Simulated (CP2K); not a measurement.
# Fumaronitrile: bond lengths and angles

Fumaronitrile (C₄H₂N₂), its geometry optimised with PBE in CP2K. Hydrogen atoms carry no label.

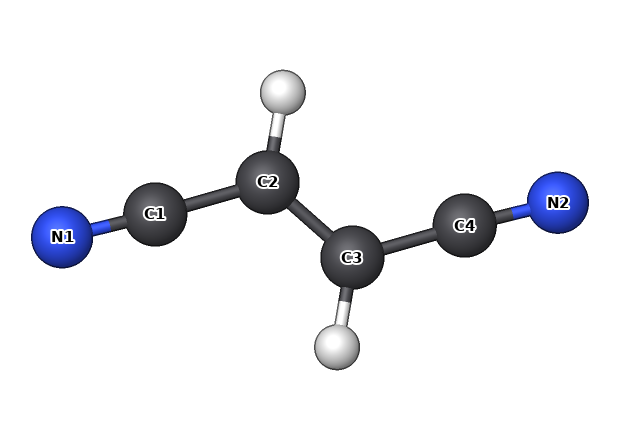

All atoms other than hydrogen lie in one plane, to within 0.01 Å. Among the bonds without hydrogen the shortest is an N–C bond with 1.169 Å, the longest a C–C bond with 1.422 Å.

| bond | length (Å) |
| --- | --- |
| N1–C1 | 1.169 |
| C1–C2 | 1.422 |
| C2–C3 | 1.354 |
| C3–C4 | 1.422 |
| C4–N2 | 1.169 |

| angle | degrees |
| --- | --- |
| N1–C1–C2 | 177.9 |
| C1–C2–C3 | 122.9 |
| C2–C3–C4 | 122.9 |
| C3–C4–N2 | 177.9 |

The run (CP2K, relaxation, PBE, C4H2N2, 8 atoms, basis TZV2P-MOLOPT) took 4.4 min on 2 threads of Arm Neoverse V1, shared host.
